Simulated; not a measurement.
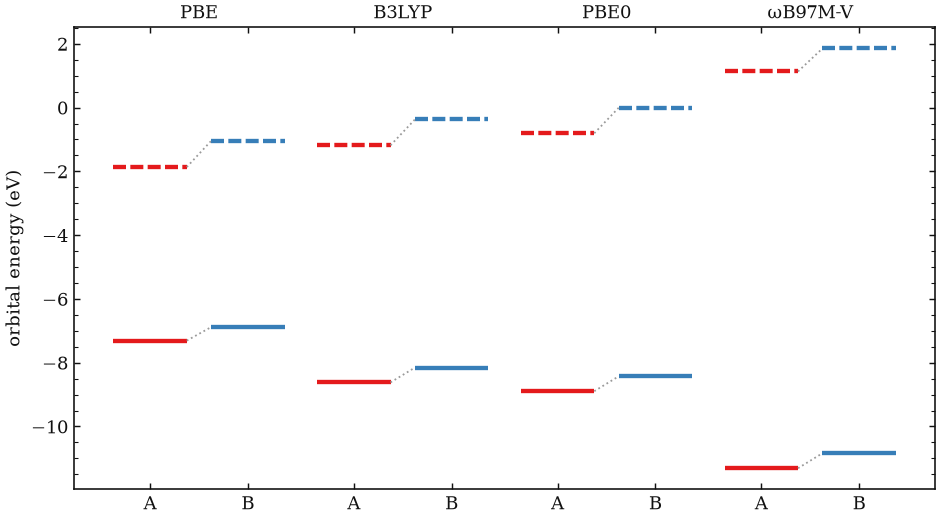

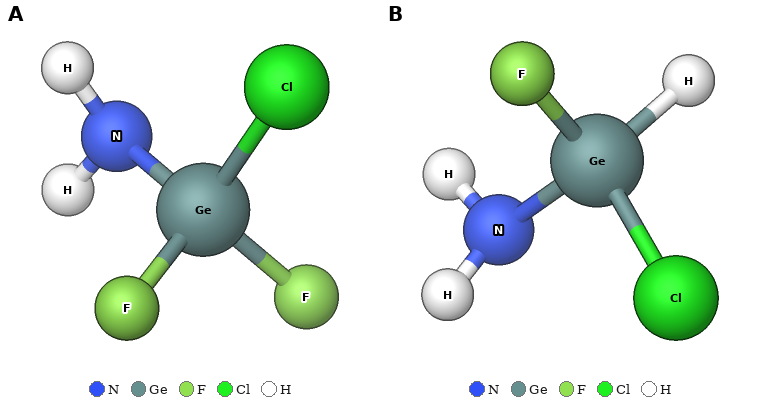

One change: A, GeNH₂ClF₂ (SMILES [NH2][Ge]([F])([F])[Cl]), becomes B, GeNH₃ClF (SMILES [NH2][Ge@@H]([F])[Cl]). F on Ge is replaced by H. HOMO (solid) and LUMO (dashed) computed in def2-TZVPP at PBE0-D4/def2-TZVP geometries, both minima by their frequencies, gas phase. Empty levels above zero depend strongly on the basis.

> What does the change do to HOMO and LUMO?

PBE: the HOMO rises by 0.43 eV, the LUMO rises by 0.82 eV, and the separation goes from 5.44 to 5.84 eV. B3LYP: the HOMO rises by 0.47 eV, the LUMO rises by 0.81 eV, and the separation goes from 7.44 to 7.78 eV. PBE0: the HOMO rises by 0.47 eV, the LUMO rises by 0.80 eV, and the separation goes from 8.09 to 8.42 eV. ωB97M-V: the HOMO rises by 0.47 eV, the LUMO rises by 0.72 eV, and the separation goes from 12.44 to 12.69 eV.

> Do the functionals agree on the effect?

They agree on the direction for both levels; the HOMO shift lies between 0.43 and 0.47 eV and the LUMO shift between 0.72 and 0.82 eV, while the separations themselves differ by up to 7.0 eV between functionals.
